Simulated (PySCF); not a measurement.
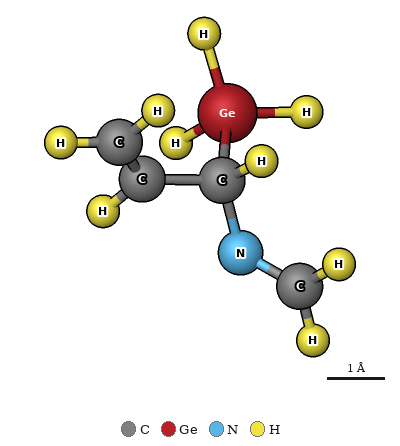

**Figure 1.** The input geometry (ball-and-stick view, seen at a tilt). Sticks mark near contacts. Bond lengths as drawn: C–C 1.32 to 1.49 Å, C–Ge 2.01 Å, C–H 1.08 to 1.10 Å, C–N 1.25 to 1.42 Å and Ge–H 1.49 to 1.50 Å.

**Excited-state calculation, with input and output: C4H9GeN**

System: C4H9GeN, SMILES C=C[C@H]([GeH3])N=C.
Method: TDDFT PBE0/def2-SVP, vertical, gas phase, core orbitals frozen in the response (PySCF 2.14.0).

The geometry comes from this level: GFN2-xTB. It belongs to a series of runs on one base structure; here: PBE0/def2-SVP; 12 states.

### What the program printed
```
coarse grid: 55504 points
cycle   1  E = -2288.5481805472  dE = -7.854e-03  |g| = 4.582e-01  |ddm| = 3.990e+00
cycle   2  E = -2288.5337631169  dE =  1.442e-02  |g| = 5.383e-01  |ddm| = 9.923e-01
cycle   3  E = -2288.5857013439  dE = -5.194e-02  |g| = 1.029e-01  |ddm| = 5.832e-01
cycle   4  E = -2288.5877347994  dE = -2.033e-03  |g| = 3.806e-02  |ddm| = 1.089e-01
cycle   5  E = -2288.5880360142  dE = -3.012e-04  |g| = 1.036e-02  |ddm| = 4.548e-02
cycle   6  E = -2288.5880624396  dE = -2.643e-05  |g| = 3.390e-03  |ddm| = 1.351e-02
cycle   7  E = -2288.5880653364  dE = -2.897e-06  |g| = 5.718e-04  |ddm| = 3.704e-03
final grid: 117216 points
cycle   8  E = -2288.5880507192  dE =  1.020e-08  |g| = 7.179e-04  |ddm| = 2.141e-03
cycle   9  E = -2288.5880505738  dE =  1.454e-07  |g| = 1.062e-03  |ddm| = 1.581e-03
cycle  10  E = -2288.5880508306  dE = -2.567e-07  |g| = 1.167e-04  |ddm| = 9.619e-04
cycle  11  E = -2288.5880508339  dE = -3.346e-09  |g| = 2.533e-05  |ddm| = 1.505e-04
cycle  12  E = -2288.5880508340  dE = -1.223e-10  |g| = 7.894e-06  |ddm| = 2.682e-05
```

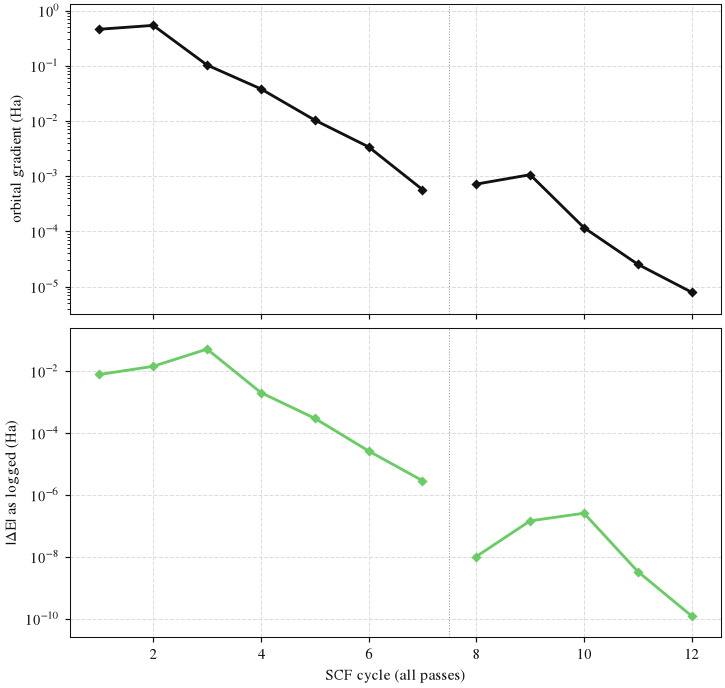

**Figure 2.** Convergence of the self-consistent field: orbital gradient and size of the energy change against the SCF cycle. The dotted line marks the change from a coarse to the final integration grid. The first 7 cycles use a coarse grid, the final grid takes over at cycle 8, and the field converges after 12 cycles in all.

```
converged SCF energy = -2288.5880508340

Static polarisability (au): isotropic 79.963, principal 64.822 78.560 96.509

Singlet excitations
state   eV       nm        f      main configurations
  1   5.0233    246.8   0.01030   H-1->L 0.63, H->L 0.31
  2   5.7512    215.6   0.06372   H->L 0.64, H-1->L 0.31
  3   6.2849    197.3   0.06622   H->L+1 0.57, H-1->L+1 0.37
  4   6.7640    183.3   0.24580   H-1->L+1 0.52, H->L+1 0.28, H-2->L+1 0.11
  5   7.2792    170.3   0.02103   H->L+2 0.95
  6   7.3746    168.1   0.36305   H-2->L 0.84
  7   7.7041    160.9   0.05214   H-1->L+2 0.72, H-2->L+1 0.16
  8   7.7976    159.0   0.07967   H-2->L+1 0.45, H-3->L 0.16, H-1->L+2 0.16
  9   7.8894    157.2   0.00349   H-3->L 0.57, H->L+3 0.28
 10   7.9427    156.1   0.02013   H->L+3 0.61, H-3->L 0.19, H->L+4 0.09
 11   8.0979    153.1   0.03321   H->L+4 0.73
 12   8.1406    152.3   0.01670   H-4->L 0.84

Triplet excitations (Tamm-Dancoff, eV): 4.1071 4.2465 4.6315 5.8705 6.2665
```

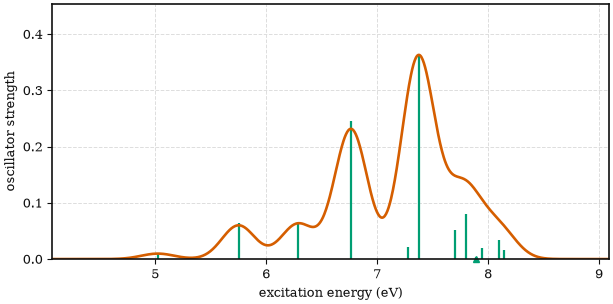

**Figure 3.** Computed excitations as sticks (degenerate states added up, dark ones marked on the axis), with a Gaussian envelope of 0.35 eV full width at half maximum, scaled to the tallest. Of the 12 states the lowest lies at 5.02 eV (f = 0.010); the strongest line is at 7.37 eV, or 168 nm (f = 0.363).

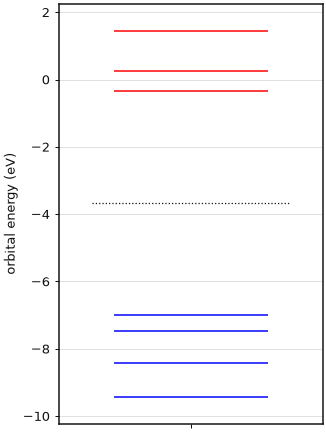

**Figure 4.** Orbital energies near the frontier; the dotted line parts filled from empty levels, and levels within 0.02 eV of each other stand side by side. Highest filled −6.98 eV, lowest empty −0.35 eV, 6.63 eV apart.

The run was set up as follows.

### Input
```
{"job": {"kind": "uv", "xc": "PBE0", "basis": "def2-SVP", "nstates": 12, "ntriplets": 5, "tda": false}, "charge": 0, "multiplicity": 1}
C     -1.299246    -2.042327    -0.163459
C     -0.722116    -0.980441    -0.696919
C      0.167767    -0.047728     0.046120
Ge    -0.869864     1.639685     0.378163
N      1.229383     0.404914    -0.785280
C      2.416178     0.350739    -0.386536
H     -1.942616    -2.686350    -0.737661
H     -1.145947    -2.313775     0.869050
H     -0.869714    -0.722278    -1.736830
H      0.513186    -0.496558     0.991876
H     -2.107775     1.359800     1.175506
H     -1.262513     2.249610    -0.923166
H     -0.027877     2.630159     1.123530
H      2.720061    -0.066479     0.580283
H      3.196678     0.729018    -1.030039
```

The first line tells a small driver script what to run in PySCF; the rest is the geometry in Å.

Launched with:
```bash
OMP_NUM_THREADS=1 python <driver script> task.json out
```

### Key numbers

- outcome: converged
- total energy: −2288.588051 hartree
- HOMO: −6.98 eV
- LUMO: −0.35 eV
- dipole moment: 1.28 D
- mean polarisability: 79.96 a.u.
- lowest singlet excitation: 5.02 eV
- hardware: 1 CPU thread, shared host
- wall time: 45 s
- peak memory: 0.81 GiB

Settings noted for this run: PBE0/def2-SVP; 12 states. Spin–orbit coupling is left out, which matters for the heavy atoms.

Hardware: one thread of Arm Neoverse N1. The machine was shared with other jobs.
